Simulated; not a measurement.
Nudged elastic band of CH$_{5}$B

CH$_{5}$B, computed with RKS r2SCAN-D4/6-31G*.

It belongs to a series of runs on one base structure; here: band between the two ends. Figures and captions count atoms from 1; the log counts them from 0 in places.

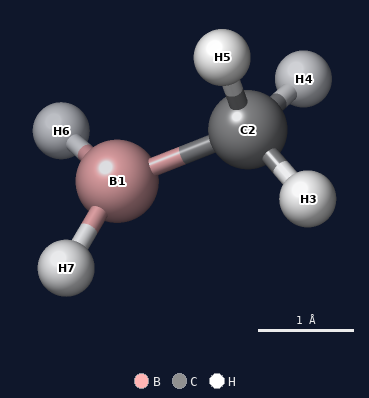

Figure 1. The input geometry (ball-and-stick view, seen at a tilt; atoms are numbered from 1 in the order of the input). Bond lengths as drawn: B–C 1.56 Å, B–H 1.20 Å and C–H 1.10 to 1.11 Å.

## Input
```yaml
crystal:
  periodic: [false, false, false]
  atoms:
    - { symbol: B, position_ang: [0.442543, -0.014784, 0.040743] }
    - { symbol: C, position_ang: [0.809219, -0.067614, 1.55213] }
    - { symbol: H, position_ang: [-0.002928, -0.37961, 2.218659] }
    - { symbol: H, position_ang: [1.727538, -0.61613, 1.791153] }
    - { symbol: H, position_ang: [1.017707, 0.990111, 1.809758] }
    - { symbol: H, position_ang: [1.294382, -0.092789, -0.803941] }
    - { symbol: H, position_ang: [-0.689961, 0.180816, -0.313202] }
basis:
  gaussian: { orbitals: "6-31G*" }
hamiltonian:
  xc: r2scan
  dispersion: d4
neb:
  order_check: false
  images: 5
  f_tol: 0.05
  max_iterations: 60
  spring: 0.5
  final_atoms:
    - { symbol: B, position_ang: [0.01190407, -0.01348646, -1.06679715] }
    - { symbol: C, position_ang: [1.08621483, -0.0992296, 1.56260725] }
    - { symbol: H, position_ang: [0.22118632, -0.61720141, 1.98379265] }
    - { symbol: H, position_ang: [2.00881781, -0.46746088, 2.02013705] }
    - { symbol: H, position_ang: [0.98973381, 0.97814394, 1.71709641] }
    - { symbol: H, position_ang: [1.16378954, -0.3201004, 0.47251184] }
    - { symbol: H, position_ang: [-0.88314639, 0.5393348, -0.39404804] }
  initial_path:
    images:
      - { positions_ang: [[0.442543, -0.014784, 0.040743], [0.809219, -0.067614, 1.55213], [-0.002928, -0.37961, 2.218659], [1.727538, -0.61613, 1.791153], [1.017707, 0.990111, 1.809758], [1.294382, -0.092789, -0.803941], [-0.689961, 0.180816, -0.313202]] }
      - { positions_ang: [[0.29641706, -0.00556321, 0.02618338], [0.89192167, -0.04772132, 1.52032023], [0.01602162, -0.35760682, 2.08569647], [1.75778743, -0.65333494, 1.80212497], [1.11002267, 0.99582685, 1.81907282], [1.32748976, -0.06065672, -0.54843495], [-0.80116021, 0.12905615, -0.40966293]] }
      - { positions_ang: [[0.15029111, 0.00365759, 0.01162376], [0.97462434, -0.02782864, 1.48851047], [0.03497124, -0.33560364, 1.95273394], [1.78803687, -0.69053988, 1.81309693], [1.20233834, 1.0015427, 1.82838764], [1.36059751, -0.02852443, -0.29292889], [-0.91235942, 0.0772963, -0.50612386]] }
      - { positions_ang: [[0.00416517, 0.01287838, -0.00293586], [1.05732702, -0.00793596, 1.4567007], [0.05392086, -0.31360046, 1.81977142], [1.8182863, -0.72774482, 1.8240689], [1.29465402, 1.00725855, 1.83770247], [1.39370527, 0.00360785, -0.03742284], [-1.02355863, 0.02553645, -0.60258478]] }
      - { positions_ang: [[0.0067448, 0.0040901, -0.35755629], [1.06695629, -0.03836717, 1.49200288], [0.10967601, -0.41480078, 1.87444516], [1.88179681, -0.6409835, 1.88942495], [1.19301395, 0.99755368, 1.79750045], [1.31706669, -0.1042949, 0.13255539], [-0.97675455, 0.19680257, -0.53307254]] }
      - { positions_ang: [[0.00932444, -0.00469818, -0.71217672], [1.07658556, -0.06879838, 1.52730507], [0.16543116, -0.51600109, 1.92911891], [1.94530731, -0.55422219, 1.954781], [1.09137388, 0.98784881, 1.75729843], [1.24042812, -0.21219765, 0.30253361], [-0.92995047, 0.36806869, -0.46356029]] }
      - { positions_ang: [[0.01190407, -0.01348646, -1.06679715], [1.08621483, -0.0992296, 1.56260725], [0.22118632, -0.61720141, 1.98379265], [2.00881781, -0.46746088, 2.02013705], [0.98973381, 0.97814394, 1.71709641], [1.16378954, -0.3201004, 0.47251184], [-0.88314639, 0.5393348, -0.39404804]] }
```

Hardware: 1 thread of Arm Neoverse V2, 24 GiB of memory available, shared host.

Launch command:
```bash
dft run input.yaml --threads 1 --pin off --max-ram 2048MiB --backend cpu --events-out ev --progress --plain --runs-dir out
```

## Output
```
Engine: dft, aarch64-unknown-linux-gnu
Functional definition: r2SCAN
  parameter k0 = 0.174
  parameter k1 = 0.065
  parameter a1 = 4.9479
  exchange = r2scan_x(k0 = k0, k1 = k1, a1 = a1)
  correlation = r2scan_c
536 factors; their error is unknown
mean field evaluation 1: about -1788.8852 eV, gradient 4.0e1 eV
mean field evaluation 2: about -1787.2053 eV, gradient 4.6e1 eV
mean field evaluation 4: about -1792.7732 eV, gradient 6.1e-1 eV
mean field evaluation 8: about -1792.7376 eV, gradient 2.2e-1 eV
mean field -1792.73772364 eV, -65.8818961827 hartree, gradient 3.9e-5 eV, S^2 0.000000; 0 other end points of the search recorded, 0 dependent functions left out
the calculation of the forces begins
reference -1792.73772920 eV, -65.8818963870 hartree; 8, 8 occupied and 32, 32 virtual orbitals, 536 factors
536 factors; their error is unknown
mean field evaluation 16: about -1784.9015 eV, gradient 4.0e1 eV
mean field evaluation 32: about -1788.7286 eV, gradient 6.5e-6 eV
mean field -1788.72855267 eV, -65.7345618668 hartree, gradient 6.5e-6 eV, S^2 0.000000; 0 other end points of the search recorded, 0 dependent functions left out
[... from here on the field's lines of each further geometry are left out, up to the last ...]
NEB iter   1: max|band force component| = 1.055e1 eV/Å  barrier→ = 5.9825 eV  barrier← = 1.9756 eV  Δτ_max = 0.2000 Å  (186 SCF iters)
NEB iter   2: max|band force component| = 4.489e0 eV/Å  barrier→ = 4.3868 eV  barrier← = 0.3799 eV  Δτ_max = 0.2000 Å  (141 SCF iters)
NEB iter   3: max|band force component| = 1.914e0 eV/Å  barrier→ = 4.5373 eV  barrier← = 0.5304 eV  Δτ_max = 0.2000 Å  (131 SCF iters)
NEB iter   4: max|band force component| = 2.669e0 eV/Å  barrier→ = 4.3920 eV  barrier← = 0.3852 eV  Δτ_max = 0.1001 Å  (142 SCF iters)
NEB iter   5: max|band force component| = 8.066e-1 eV/Å  barrier→ = 4.2249 eV  barrier← = 0.2180 eV  Δτ_max = 0.1872 Å  (134 SCF iters)
NEB iter   6: max|band force component| = 8.008e-1 eV/Å  barrier→ = 4.2909 eV  barrier← = 0.2840 eV  Δτ_max = 0.2000 Å  (137 SCF iters)
NEB iter   7: max|band force component| = 7.298e-1 eV/Å  barrier→ = 4.3341 eV  barrier← = 0.3273 eV  Δτ_max = 0.1370 Å  (135 SCF iters)
NEB iter   8: max|band force component| = 5.349e-1 eV/Å  barrier→ = 4.2881 eV  barrier← = 0.2812 eV  CI = image 3  Δτ_max = 0.0640 Å  (133 SCF iters)
NEB iter   9: max|band force component| = 2.532e-1 eV/Å  barrier→ = 4.3106 eV  barrier← = 0.3037 eV  CI = image 3  Δτ_max = 0.1605 Å  (133 SCF iters)
NEB iter  10: max|band force component| = 3.496e-1 eV/Å  barrier→ = 4.2701 eV  barrier← = 0.2632 eV  CI = image 3  Δτ_max = 0.0797 Å  (128 SCF iters)
NEB iter  11: max|band force component| = 2.870e-1 eV/Å  barrier→ = 4.2553 eV  barrier← = 0.2484 eV  CI = image 3  Δτ_max = 0.1604 Å  (133 SCF iters)
NEB iter  12: max|band force component| = 2.122e-1 eV/Å  barrier→ = 4.2463 eV  barrier← = 0.2394 eV  CI = image 3  Δτ_max = 0.1561 Å  (130 SCF iters)
NEB iter  13: max|band force component| = 4.408e-1 eV/Å  barrier→ = 4.2413 eV  barrier← = 0.2344 eV  CI = image 3  Δτ_max = 0.0789 Å  (133 SCF iters)
NEB iter  14: max|band force component| = 7.563e-1 eV/Å  barrier→ = 4.2404 eV  barrier← = 0.2336 eV  CI = image 3  Δτ_max = 0.0399 Å  (138 SCF iters)
NEB iter  15: max|band force component| = 1.430e-1 eV/Å  barrier→ = 4.2402 eV  barrier← = 0.2333 eV  CI = image 3  Δτ_max = 0.0107 Å  (138 SCF iters)
the calculation of the forces begins
reference -1788.71377506 eV, -65.7340187996 hartree; 8, 8 occupied and 32, 32 virtual orbitals, 536 factors
536 factors; their error is unknown
mean field -1788.49609976 eV, -65.7260193802 hartree, gradient 7.8e-6 eV, S^2 0.000000; 1 other end points of the search recorded, 0 dependent functions left out
the calculation of the forces begins
reference -1788.49610551 eV, -65.7260195914 hartree; 8, 8 occupied and 32, 32 virtual orbitals, 536 factors
NEB iter  16: max|band force component| = 4.150e-2 eV/Å  barrier→ = 4.2402 eV  barrier← = 0.2333 eV  CI = image 3  Δτ_max = 0.0000 Å  (245 SCF iters)
```

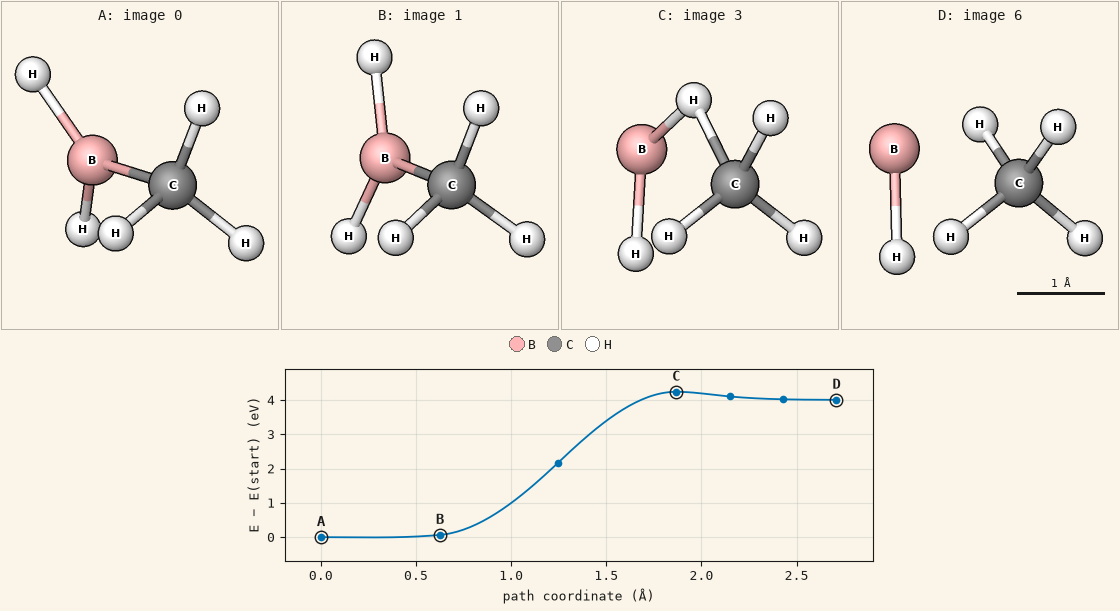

Figure 2. Images of the last band (counted from 0; ball-and-stick, seen at a tilt) above the energy along the path; the line is a cubic interpolation that uses the forces. The highest image is number 3, 4.240 eV above the start and 0.233 eV above the end (the climbing image); the end lies 4.007 eV above the start. The path is 2.71 Å long. The band converged in 16 iterations.

```
Total energy: -1788.51203242 eV, -65.7266048945 hartree
Atom 0 at     0.230065    -0.039629    -0.570984 Å, force     0.000649     0.000951     0.001446 eV/Å
Atom 1 at     0.951259    -0.047809     1.453334 Å, force    -0.003606     0.002656    -0.000205 eV/Å
Atom 2 at     0.127368    -0.597461     1.912622 Å, force     0.001131    -0.000475     0.001133 eV/Å
Atom 3 at     1.917887    -0.446735     1.778103 Å, force     0.000626    -0.001819    -0.000038 eV/Å
Atom 4 at     0.885127     1.023978     1.650016 Å, force     0.000814    -0.000063    -0.000201 eV/Å
Atom 5 at     1.230154    -0.387662     0.171015 Å, force     0.000414    -0.000111    -0.001284 eV/Å
Atom 6 at    -0.743360     0.495318    -0.098807 Å, force    -0.000028    -0.001139    -0.000850 eV/Å
Dipole moment:     0.020842     0.063471     0.447942 e Å
this run last wrote the band of iteration 16 to [file]
```

## The last band as extended XYZ (Å, eV, eV/Å)
```
7
Properties=species:S:1:pos:R:3:forces:R:3 image=0 energy=-1792.75219
B     0.4425   -0.0148    0.0407   -0.0043   0.0181  -0.0052
C     0.8092   -0.0676    1.5521    0.0027   0.0076  -0.0003
H    -0.0029   -0.3796    2.2187    0.0049   0.0009   0.0001
H     1.7275   -0.6161    1.7912   -0.0065   0.0009  -0.0001
H     1.0177    0.9901    1.8098   -0.0038  -0.0131  -0.0011
H     1.2944   -0.0928   -0.8039   -0.0084  -0.0052   0.0035
H    -0.6900    0.1808   -0.3132    0.0153  -0.0091   0.0031
7
Properties=species:S:1:pos:R:3:forces:R:3 image=1 energy=-1792.68746
B     0.4336   -0.0105    0.0343    0.1426  -0.0204   0.2895
C     0.8414    0.0011    1.5287   -0.0150   0.0074   0.0862
H     0.0920   -0.5709    2.0946   -0.0335   0.0841   0.2021
H     1.8362   -0.4072    1.7355   -0.0467   0.0292   0.0592
H     0.7895    1.0334    1.9019   -0.0723   0.0184   0.2068
H     1.2483   -0.4636   -0.7021   -0.1349  -0.0309  -0.6826
H    -0.6424    0.4177   -0.2977    0.1598  -0.0879  -0.1614
7
Properties=species:S:1:pos:R:3:forces:R:3 image=2 energy=-1790.57829
B     0.3218   -0.0043   -0.1590    0.8693   0.1876   3.9699
C     0.8625   -0.0132    1.4375   -0.8622   0.3679  -0.1446
H     0.1152   -0.6050    1.9706   -0.2507   0.2098   0.6623
H     1.8683   -0.4148    1.7089   -0.5719   0.1632  -0.5995
H     0.8341    1.0367    1.7369   -0.2557   0.1977   0.6655
H     1.3577   -0.4675   -0.2104    1.1373  -1.0194  -3.6102
H    -0.7612    0.4681   -0.1892   -0.0662  -0.1067  -0.9433
7
Properties=species:S:1:pos:R:3:forces:R:3 image=3 energy=-1788.51203
B     0.2301   -0.0396   -0.5710    0.0006   0.0010   0.0014
C     0.9513   -0.0478    1.4533   -0.0036   0.0027  -0.0002
H     0.1274   -0.5975    1.9126    0.0011  -0.0005   0.0011
H     1.9179   -0.4467    1.7781    0.0006  -0.0018   0.0000
H     0.8851    1.0240    1.6500    0.0008  -0.0001  -0.0002
H     1.2302   -0.3877    0.1710    0.0004  -0.0001  -0.0013
H    -0.7434    0.4953   -0.0988    0.0000  -0.0011  -0.0008
7
Properties=species:S:1:pos:R:3:forces:R:3 image=4 energy=-1788.64873
B     0.1695   -0.0385   -0.7466   -0.1409   0.0134  -0.3295
C     1.0050   -0.0731    1.4669    0.1095  -0.0467   0.0244
H     0.1456   -0.5993    1.8890    0.0610  -0.0233  -0.0425
H     1.9450   -0.4550    1.8694    0.0726  -0.0126   0.1476
H     0.9109    1.0039    1.6247    0.0500  -0.0444  -0.0417
H     1.1753   -0.3433    0.3257   -0.1112   0.1006   0.2788
H    -0.7527    0.5053   -0.1338   -0.0411   0.0130  -0.0371
7
Properties=species:S:1:pos:R:3:forces:R:3 image=5 energy=-1788.73084
B     0.0853   -0.0444   -0.9199   -0.0439   0.0075  -0.0795
C     1.0512   -0.0836    1.5128    0.0257  -0.0073   0.0160
H     0.1788   -0.5948    1.9257    0.0203  -0.0070   0.0157
H     1.9733   -0.4509    1.9702    0.0163  -0.0023   0.0404
H     0.9533    0.9964    1.6429    0.0193  -0.0078   0.0149
H     1.1624   -0.3333    0.4139   -0.0087   0.0109   0.0371
H    -0.8058    0.5106   -0.2503   -0.0291   0.0059  -0.0447
7
Properties=species:S:1:pos:R:3:forces:R:3 image=6 energy=-1788.74530
B     0.0119   -0.0135   -1.0668    0.0032  -0.0009   0.0025
C     1.0862   -0.0992    1.5626    0.0043  -0.0051   0.0101
H     0.2212   -0.6172    1.9838   -0.0013   0.0008   0.0029
H     2.0088   -0.4675    2.0201   -0.0039   0.0029   0.0010
H     0.9897    0.9781    1.7171    0.0006   0.0005  -0.0002
H     1.1638   -0.3201    0.4725    0.0010   0.0003  -0.0154
H    -0.8831    0.5393   -0.3940   -0.0040   0.0014  -0.0008
```

## Summary

| quantity | value |
| --- | --- |
| outcome | converged |
| barrier, forward | 4.240 eV |
| barrier, backward | 0.233 eV |
| wall time | 99 s |
| peak memory | 0.097 GiB |

## Remarks

The order of the saddle point was not checked.
